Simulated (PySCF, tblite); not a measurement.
# C₆H₄BrN+ (doublet): geometry, infrared bands and EPR parameters

Aim: predict the infrared bands and EPR parameters of C₆H₄BrN+ (doublet) (`[CH2+][C](Br)CC#CC#N`).

Computed with tblite 0.8.0 and PySCF 2.14.0, with density-fitted response routines of our own, on a single molecule in the gas phase. Atoms count from 0, in the outputs and in this text.

### 1 The molecule as given

12 atoms, charge 1, multiplicity 2; geometry from: force field or distance geometry start.

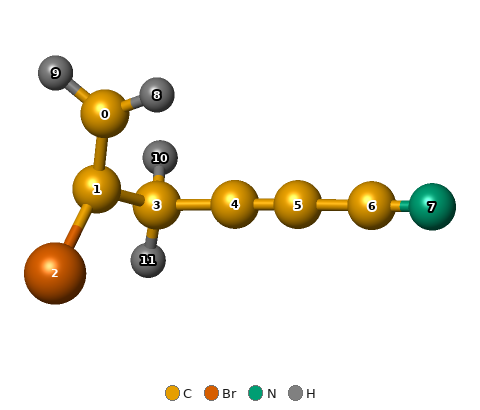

The starting geometry (carbon amber, bromine orange, nitrogen teal, hydrogen grey), atoms numbered; sticks join atoms by distance.

### 2 Geometry optimisation with GFN2-xTB

The job: settings as JSON, then the geometry in Å.

```
{"job": {"kind": "relax", "xc": "GFN2-xTB", "basis": "xTB"}, "charge": 1, "multiplicity": 2}
C     -1.707700    -0.782800    -0.546200
C     -1.502100     0.313100     0.405400
Br    -2.076600     2.016800    -0.043700
C     -0.288800     0.189500     1.260100
C      0.901000     0.137200     0.391600
C      1.861100     0.117900    -0.349000
C      2.984300     0.111200    -1.222400
N      3.910700     0.108100    -1.922900
H     -0.985400    -1.092900    -1.299100
H     -2.652300    -1.333800    -0.527100
H     -0.261500    -0.778100     1.827900
H     -0.181300     0.993100     1.999500
```

Launch:

```console
> OMP_NUM_THREADS=1 python probes_run.py task.json out
```

One launch serves the whole session: the jobs run in the order shown.

Output:

```text
step      E/eV     max force
  0    -576.13805    3.176
  1    -576.34834    3.725
  2    -576.39011    4.069
  3    -576.61904    1.568
  4    -576.67035    2.853
  5    -576.77496    1.662
  6    -576.87876    1.507
  7    -577.04276    2.042
  8    -577.17801    1.447
  9    -577.32770    1.354
 10    -577.47648    1.040
 11    -577.55480    0.986
 12    -577.63227    0.746
 13    -577.68254    0.612
 14    -577.71577    0.605
 15    -577.73905    0.825
 16    -577.76359    0.500
 17    -577.77949    0.269
 18    -577.78520    0.253
 19    -577.79249    0.177
 20    -577.79514    0.135
 21    -577.79784    0.093
 22    -577.79934    0.097
 23    -577.80023    0.091
 24    -577.80081    0.085
 25    -577.80162    0.081
 26    -577.80257    0.084
 27    -577.80328    0.057
 28    -577.80366    0.045
 29    -577.80396    0.065
 30    -577.80435    0.084
 31    -577.80478    0.075
 32    -577.80512    0.057
 33    -577.80537    0.047
 34    -577.80563    0.041
 35    -577.80593    0.058
 36    -577.80618    0.049
 37    -577.80634    0.032
 38    -577.80648    0.034
 39    -577.80670    0.056
 40    -577.80707    0.075
 41    -577.80754    0.076
 42    -577.80801    0.068
 43    -577.80845    0.070
 44    -577.80897    0.085
 45    -577.80970    0.104
 46    -577.81040    0.086
 47    -577.81086    0.058
 48    -577.81113    0.046
 49    -577.81133    0.044
 50    -577.81163    0.080
 51    -577.81197    0.089
 52    -577.81226    0.070
 53    -577.81247    0.044
 54    -577.81268    0.037
 55    -577.81295    0.114
 56    -577.81326    0.059
 57    -577.81364    0.120
 58    -577.81406    0.064
 59    -577.81434    0.051
 60    -577.81452    0.066
 61    -577.81489    0.092
 62    -577.81519    0.075
 63    -577.81543    0.044
 64    -577.81559    0.032
 65    -577.81573    0.053
 66    -577.81592    0.071
 67    -577.81633    0.081
 68    -577.81686    0.053
 69    -577.81725    0.043
 70    -577.81751    0.050
 71    -577.81781    0.053
 72    -577.81831    0.071
 73    -577.81906    0.072
 74    -577.81977    0.073
 75    -577.82031    0.101
 76    -577.82078    0.093
 77    -577.82147    0.092
 78    -577.82286    0.104
 79    -577.82412    0.098
 80    -577.82463    0.106
 81    -577.82519    0.065
 82    -577.82555    0.084
 83    -577.82613    0.112
 84    -577.82741    0.095
 85    -577.82866    0.086
 86    -577.83062    0.139
 87    -577.83277    0.135
 88    -577.83074    0.286
 89    -577.83573    0.113
 90    -577.83736    0.103
 91    -577.83690    0.320
 92    -577.83987    0.096
 93    -577.84084    0.083
 94    -577.84107    0.164
 95    -577.84255    0.072
 96    -577.84297    0.069
 97    -577.84389    0.064
 98    -577.84436    0.054
 99    -577.84493    0.059
100    -577.84551    0.048
101    -577.84598    0.078
102    -577.84620    0.029
103    -577.84636    0.029
104    -577.84645    0.028
105    -577.84651    0.030
106    -577.84654    0.019
107    -577.84656    0.038
108    -577.84659    0.014
109    -577.84663    0.024
110    -577.84667    0.033
111    -577.84671    0.027
112    -577.84676    0.025
113    -577.84682    0.019
114    -577.84690    0.032
115    -577.84701    0.043
116    -577.84715    0.050
117    -577.84731    0.055
118    -577.84744    0.028
119    -577.84740    0.056
120    -577.84752    0.015
121    -577.84754    0.011
122    -577.84755    0.007
```

Along the way: (not every step is listed)

```csv
step,energy from step 0 (eV),largest force (eV/Å)
0,0.0000,3.1765
1,-0.2103,3.7248
2,-0.2521,4.0692
3,-0.4810,1.5679
4,-0.5323,2.8526
5,-0.6369,1.6619
6,-0.7407,1.5071
7,-0.9047,2.0416
8,-1.0400,1.4467
18,-1.6472,0.2531
28,-1.6656,0.0449
38,-1.6684,0.0336
48,-1.6731,0.0457
58,-1.6760,0.0641
68,-1.6788,0.0532
78,-1.6848,0.1036
88,-1.6927,0.2863
98,-1.7063,0.0539
108,-1.7085,0.0145
117,-1.7093,0.0547
118,-1.7094,0.0279
119,-1.7093,0.0557
120,-1.7095,0.0147
121,-1.7095,0.0114
122,-1.7095,0.0075
```

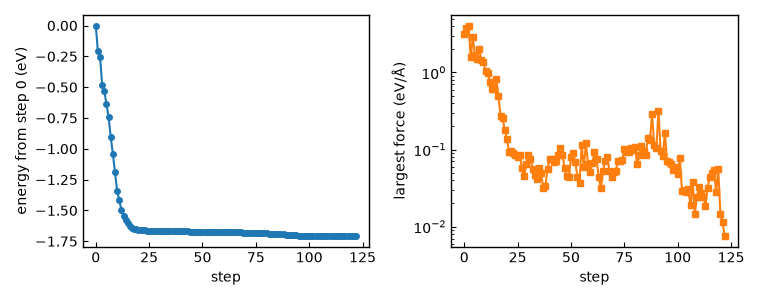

Energy and force, step by step.

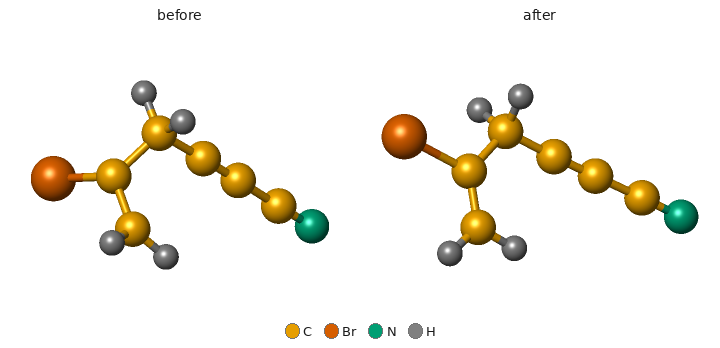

Before and after, at one scale.

Close pairs (by a distance rule), those that changed most:

```csv
bond,before (Å),after (Å),change (Å)
C0–C1,1.466,1.344,-0.122
C5–C6,1.423,1.359,-0.064
C1–Br2,1.853,1.914,+0.061
C3–C4,1.474,1.432,-0.042
C3–H10,1.122,1.102,-0.020
C0–H9,1.094,1.079,-0.015
C6–N7,1.161,1.147,-0.014
C0–H8,1.088,1.080,-0.009
```

The next job starts from the end point, and lists it.

### 3 Harmonic vibrations with GFN2-xTB

The job: settings as JSON, then the geometry in Å.

```
{"job": {"kind": "ir", "xc": "GFN2-xTB", "basis": "xTB"}, "charge": 1, "multiplicity": 2}
C     -1.667944    -0.535121    -0.752857
C     -1.494821     0.084548     0.426704
Br    -3.031463     0.502702     1.488973
C     -0.190975     0.498146     1.024459
C      0.970462     0.208150     0.237924
C      1.981547    -0.016934    -0.393998
C      3.114994    -0.267887    -1.100615
N      4.063729    -0.486194    -1.707356
H     -0.824634    -0.787358    -1.378543
H     -2.646270    -0.803602    -1.119225
H     -0.068333     0.023920     2.011322
H     -0.205094     1.578943     1.237184
```

Output:

```text
mode    cm-1     km/mol
  1      17.9      9.77
  2      65.2      4.60
  3     130.1      0.06
  4     178.7      0.22
  5     213.3      3.66
  6     264.7     19.53
  7     329.3      0.25
  8     366.5      4.40
  9     378.6      1.93
 10     420.7      3.82
 11     454.3      6.59
 12     510.7      0.59
 13     596.7      0.84
 14     752.2      3.78
 15     781.7     24.10
 16     908.8     30.56
 17     920.3      5.99
 18    1050.4      6.10
 19    1064.1      4.44
 20    1178.2     24.74
 21    1287.4     57.17
 22    1299.9     51.23
 23    1339.7     56.65
 24    1521.0    119.09
 25    2254.3     61.63
 26    2329.4     53.89
 27    2854.7     25.01
 28    2892.4     31.71
 29    3082.0     33.74
 30    3120.6     15.69
```

The strongest bands and the atoms that carry them (share of the mass-weighted mode):

```csv
cm⁻¹,km/mol,atoms
1287,57.2,"H11 34 %, H10 34 %, C3 19 %"
1300,51.2,"C3 32 %, H11 23 %, H10 23 %"
1340,56.6,"H9 45 %, H8 35 %, C1 10 %"
1521,119.1,"C1 48 %, C0 42 %"
2254,61.6,"C4 48 %, C5 47 %"
2329,53.9,"C6 60 %, N7 35 %"
2892,31.7,"H11 50 %, H10 46 %"
3082,33.7,"H8 67 %, H9 28 %"
```

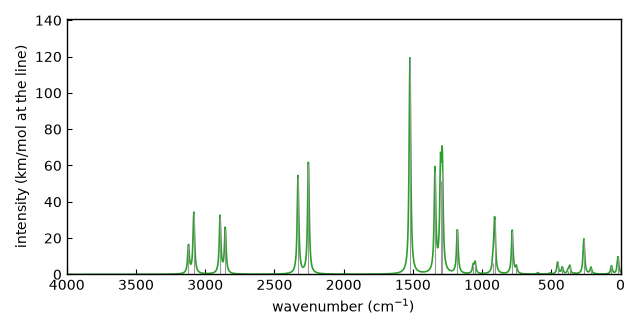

The infrared spectrum from these modes, unscaled. Lines are broadened to a width of 14 cm⁻¹ (Lorentzian).

### 4 EPR parameters: B3LYP/def2-TZVP-core+pcH-1

Settings changed since step 3:

```diff
@@ -1,2 +1,2 @@
-{"job": {"kind": "ir", "xc": "GFN2-xTB", "basis": "xTB"}, "charge": 1, "multiplicity": 2}
+{"job": {"kind": "epr", "basis": "pcH-1"}, "charge": 1, "multiplicity": 2}
 C     -1.667944    -0.535121    -0.752857
```

Level: UKS B3LYP, def2-TZVP-core on Br, pcH-1 on C H N, non-relativistic, mean-field spin-orbit, GIAO.

Output:

```text
UKS, coarse grid
  cycle   1  E = -2859.42804837  |g| = 1.63e+00
  cycle   2  E = -2856.50179253  |g| = 1.82e+00
  cycle   3  E = -2855.49157249  |g| = 2.48e+00
  cycle   4  E = -2859.07114232  |g| = 9.87e-01
  cycle   5  E = -2859.26044372  |g| = 6.63e-01
  cycle   6  E = -2859.45080444  |g| = 4.44e-01
  cycle   7  E = -2859.49857008  |g| = 3.11e-01
  cycle   8  E = -2859.55555609  |g| = 7.43e-02
  cycle   9  E = -2859.55687443  |g| = 4.33e-02
  cycle  10  E = -2859.55790881  |g| = 3.97e-02
  cycle  11  E = -2859.55863008  |g| = 2.22e-02
  cycle  12  E = -2859.55895360  |g| = 9.37e-03
  cycle  13  E = -2859.55901833  |g| = 3.00e-03
  cycle  14  E = -2859.55901859  |g| = 2.51e-03
  cycle  15  E = -2859.55902292  |g| = 7.31e-04
UKS, final grid
  cycle   1  E = -2859.55900101  |g| = 1.74e-03
  cycle   2  E = -2859.55897283  |g| = 6.17e-03
  cycle   3  E = -2859.55900345  |g| = 5.68e-04
  cycle   4  E = -2859.55900363  |g| = 1.87e-04
  cycle   5  E = -2859.55900366  |g| = 1.27e-04
  cycle   6  E = -2859.55900369  |g| = 7.79e-05
  cycle   7  E = -2859.55900370  |g| = 4.94e-05
  cycle   8  E = -2859.55900370  |g| = 2.08e-05
E = -2859.55900370 Eh   <S^2> = 0.7560 (exact 0.7500)
g shifts (ppm)      1          2          3
  rmc          -195       -195       -195
  gc            -12         45         44
  oz_so          80      43799     276619
  total        -128      43820     276659
hyperfine (MHz)  atom isotope    a_iso     a_fc   dipolar eigenvalues
    0   13C      27.96      29.32    -35.36    -34.76     70.11
    1   13C      -5.87     -10.54    -10.86     -6.69     17.55
    2  79Br      98.24      -4.94   -231.20   -224.93    456.13
    3   13C     -10.56     -11.42     -2.85     -1.86      4.71
    4   13C       1.59      -0.62     -6.43     -4.66     11.09
    5   13C       3.10       1.39     -7.04     -5.32     12.37
    6   13C      -6.43      -6.89     -1.84     -0.61      2.45
    7   14N       2.46       1.55     -4.04     -3.41      7.45
    8    1H     -29.61     -29.41    -15.80     -2.91     18.71
    9    1H     -28.97     -28.68    -15.41     -3.25     18.66
   10    1H      87.29      87.11     -3.50     -1.06      4.56
   11    1H      87.80      87.63     -3.53     -1.04      4.57
```

Run time: 5.4 min. Hardware: 1 thread of Arm Neoverse N1, shared host; peak memory 1.3 GiB.

Principal g values 2.00219, 2.04614, 2.27898; g(iso) = 2.10910, against 2.00232 for a free electron.

Mean a(iso) over the nuclei that a row names, and the largest dipolar term of the row (other rows stand at the frozen geometry):

```csv
nuclei,isotope,a(iso) (MHz),"a(iso) (G, at g = 2.0023)",largest dipolar term (MHz)
Br2,79Br,98.2,35.1,456.1
"H10, H11",1H,87.5,31.2,4.6
"H8, H9",1H,-29.3,-10.5,18.7
C0,13C,28.0,10.0,70.1
C3,13C,-10.6,-3.8,4.7
C6,13C,-6.4,-2.3,2.5
C1,13C,-5.9,-2.1,17.5
C5,13C,3.1,1.1,12.4
N7,14N,2.5,0.9,7.5
C4,13C,1.6,0.6,11.1
```

Mulliken spin populations:

```csv
atom,value (e)
C0,0.44
C1,0.07
Br2,0.28
C3,-0.01
C4,0.06
C5,0.06
C6,-0.02
N7,0.08
H8,-0.02
H9,-0.02
H10,0.03
H11,0.03
```

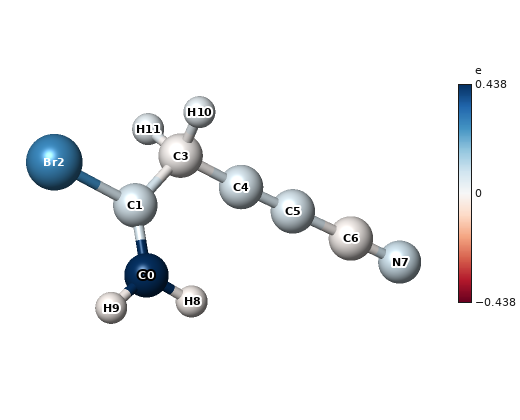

Mulliken spin populations, as colours on the atoms.

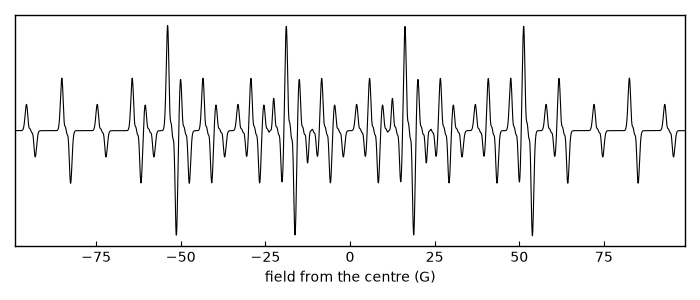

First-order isotropic spectrum (first derivative, main isotopes with spin only, couplings over 0.8 MHz, Gaussian width 0.5 G; couplings of the frozen geometry, rotation of groups not averaged beyond the rows shown).

Orbitals, density, ELF and potential are computed afterwards from the orbital file.

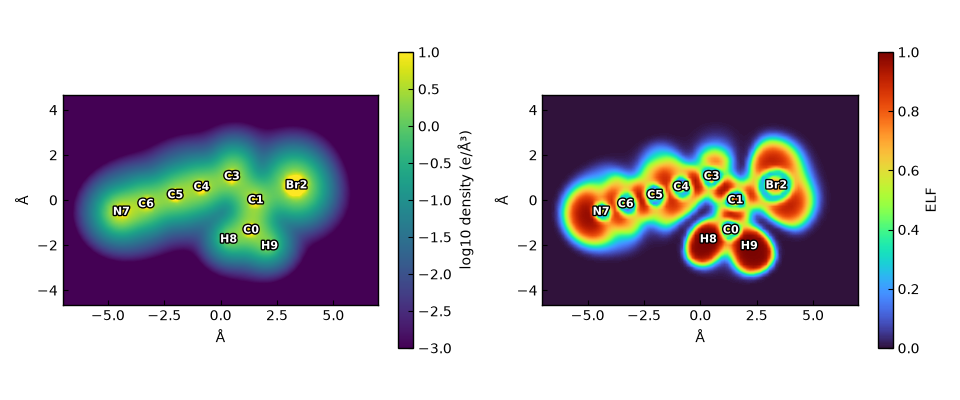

Density (left) and ELF (right) in a plane through or near 10 of the atoms.

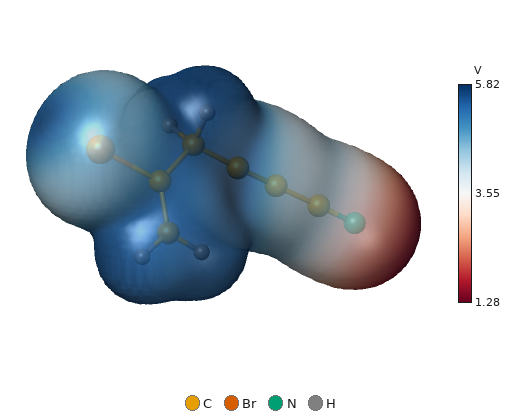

The potential that a unit positive charge feels on the 0.002 e/bohr³ surface, from 1.28 V near N7 to 5.82 V near H11.

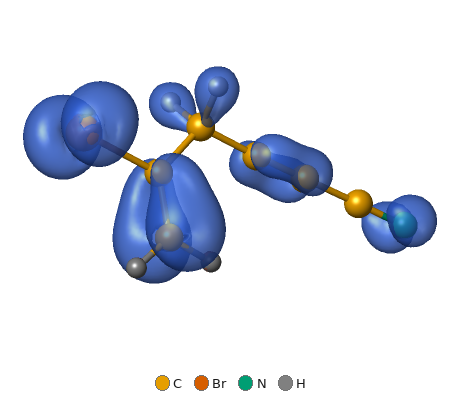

Spin density at ±0.02 e/Å³ (alpha excess blue, beta excess red).

### 5 Results

| quantity | value |
| --- | --- |
| strongest single infrared mode (GFN2-xTB) | 1521 cm⁻¹, 119 km/mol |
| zero-point energy (GFN2-xTB) | 46.6 kcal/mol |
| g(iso) (B3LYP) | 2.10910 |
| ⟨S²⟩ | 0.756 (exact 0.75) |
| largest a(iso) (averaged by class) | 79Br on Br2, 98.2 MHz |

In words: The optimisation took 122 steps and gained 1.709 eV; among the close pairs (by a distance rule), C0–C1 changed most, from 1.466 to 1.344 Å. All 30 modes are real, so the xTB geometry is a minimum. The strongest single mode, at 1521 cm⁻¹, moves mainly C1 and C0. GFN2-xTB is a fitted tight-binding method: band positions and strengths are rough. Its intensities can rank the bands wrongly. The largest share of the spin, 0.44 e, sits on C0. The isotropic g lies 106.8 ppt above the free-electron value. The hyperfine terms hold no scalar relativity, which the heavier nuclei need. The conformer search found further structures of the same energy, which may be mirror or relabelled copies of this one.
